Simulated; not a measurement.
# Into the barrier: Re/BeO/Re

The density of states of Re/BeO/Re, layer by layer along the current (PBE). Dotted lines bound the barrier, the dashed one is the Fermi level; the scale's end colour stands for higher values too. The parts are Re hcp (0001), BeO zinc blende (111) and Re hcp (0001). To fit on one net, parts of the stack are strained in the plane by up to 2.5 %. Spin–orbit coupling is left out. The stack stands between vacuum, so its outermost layers are free surfaces.

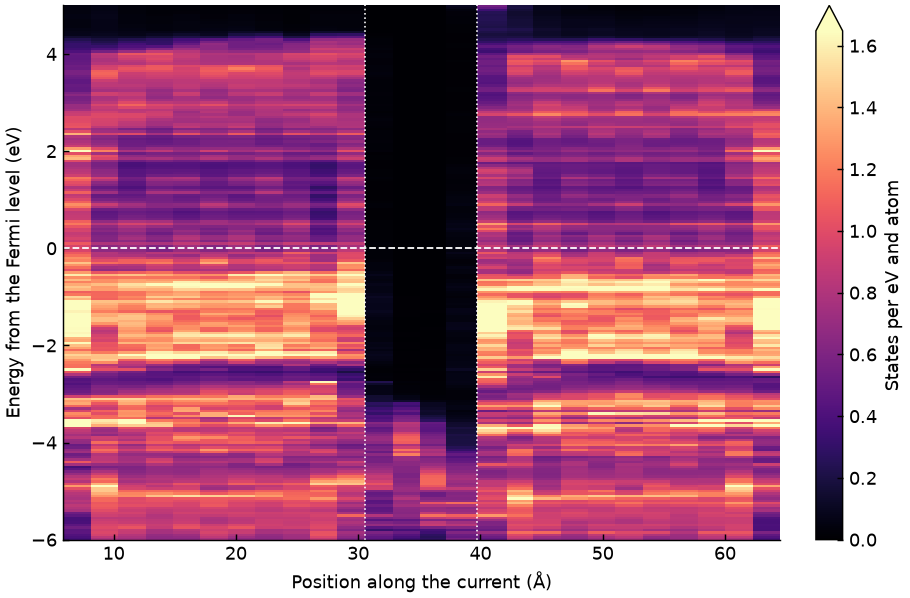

Within 0.15 eV of the Fermi level the layers inside the left electrode have about 0.72 states per eV and atom and those inside the right one about 0.71; the barrier's first layer has 0.021 (Be/O), its last one 0.047 (Be/O), and those between them about 0.0011. States of a metal reach a little way into an insulator beside it; here few of them are left in the middle.

Values given without a source come from calculations.

Cost of the run (SCF, transmission and DOS, PBE, Be2Re11O2, 30 atoms, k-mesh 12×12×1, cutoff 420 eV): 4.2 min of wall time on 4 threads of Arm Neoverse V1, shared host.
